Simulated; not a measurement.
# States layer by layer in Cs/Au(100)

The density of states of Cs/Au(100), projected onto the atoms of each layer (PBE, 5 × 5 k-points in the plane). Symbols along the top name the layers, the dashed line is the Fermi level. The brightest or darkest 1 % of values share one colour.

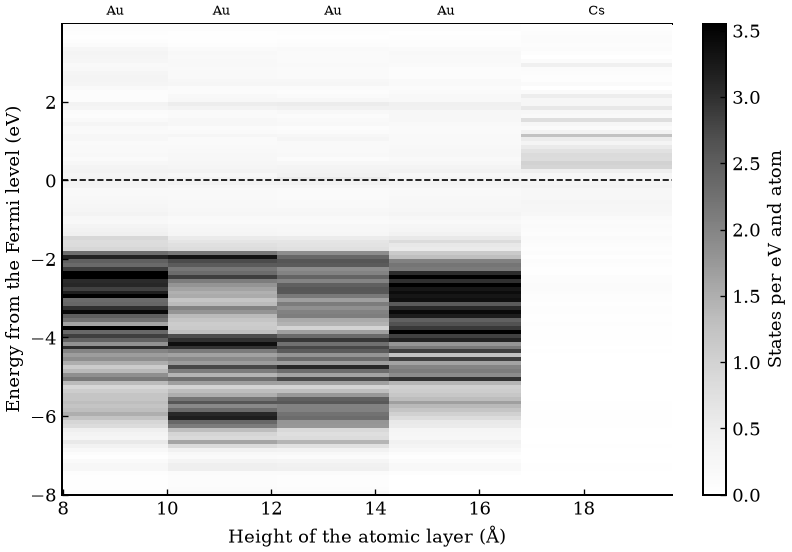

Within 1 eV of the Fermi level the Cs layer at 18.3 Å (one atom a cell, where full layers have four) has the most states, 0.45 per eV and atom, and the Au layers at 11.0, 13.2 and 15.4 Å the fewest, 0.24. There is one Cs atom to 33.3 Å² of surface. Cs sits on the upper face alone, at bridge sites; whether it would rather sit elsewhere isn't told here. The lower face is bare. Spin–orbit coupling is left out.

Unless a measurement is named, the values are calculated.

Cost of the run (relaxation of atoms and DOS, PBE, CsAu16, 17 atoms, k-mesh 5×5×1, cutoff 420 eV): 7.6 min of wall time on 4 threads of Arm Neoverse V1, shared host.
